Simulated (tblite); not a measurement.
```xyz
22
charge 0, multiplicity 1
C     2.5619    0.6447   -0.1286
N     1.2521    0.0743   -0.2494
C     1.1619   -1.3288    0.0805
C    -0.2946   -1.7409   -0.1138
N    -1.1055   -0.5890    0.1979
C    -2.5205   -0.7680    0.0723
Si   -0.2226    0.8822    0.1221
C    -0.6363    2.1526   -1.2243
H     2.9585    0.5596    0.8922
H     3.2575    0.1399   -0.8057
H     2.5140    1.6976   -0.3941
H     1.4699   -1.5049    1.1224
H     1.8258   -1.9100   -0.5694
H    -0.5571   -2.5772    0.5458
H    -0.4654   -2.0661   -1.1510
H    -3.0174    0.1660    0.3200
H    -2.8710   -1.5458    0.7595
H    -2.8105   -1.0599   -0.9459
H    -0.3283    1.5259    1.4495
H     0.0234    3.0117   -1.1658
H    -0.5564    1.7388   -2.2250
H    -1.6499    2.5165   -1.0933
```

What structure does this define?

It has 22 atoms: 5 carbon, 14 hydrogen, 2 nitrogen and 1 silicon (C5H14N2Si). SMILES: `CN1CCN(C)[SiH]1C`. Independent rings (smallest set): 1 of 5 members. Among its groups: Si–H bond, Si–N bond. Coordination, clear cases only: 5 C tetrahedral.

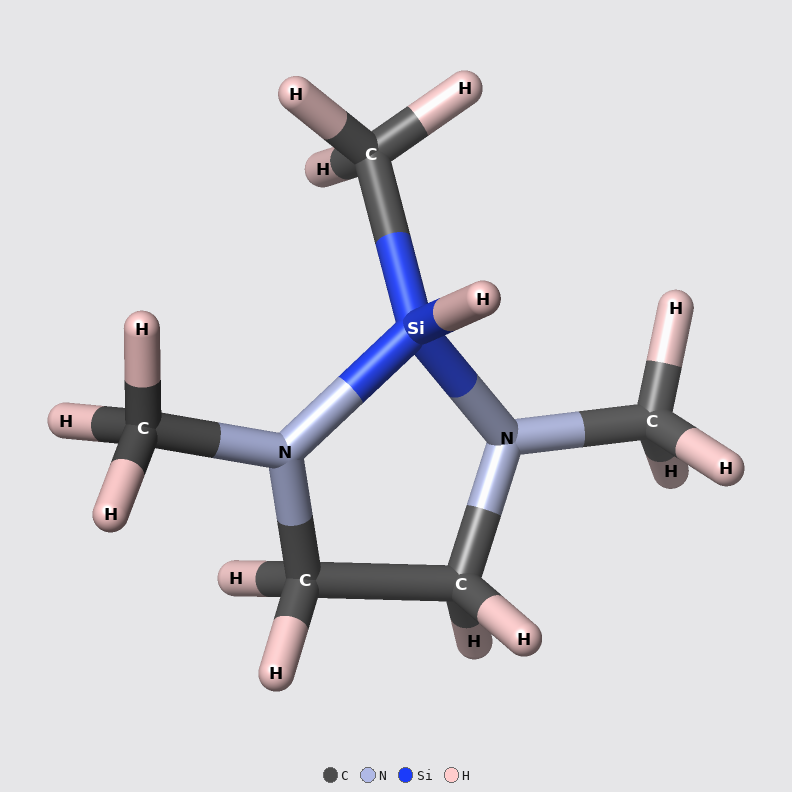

The picture comes from a calculation with tblite.

Timing: the GFN2-xTB harmonic vibrations run behind this (22 atoms in its input) took 1.6 s (wall time) on one thread of Arm Neoverse N1, with a peak memory of 0.18 GiB. The host was shared with other jobs.
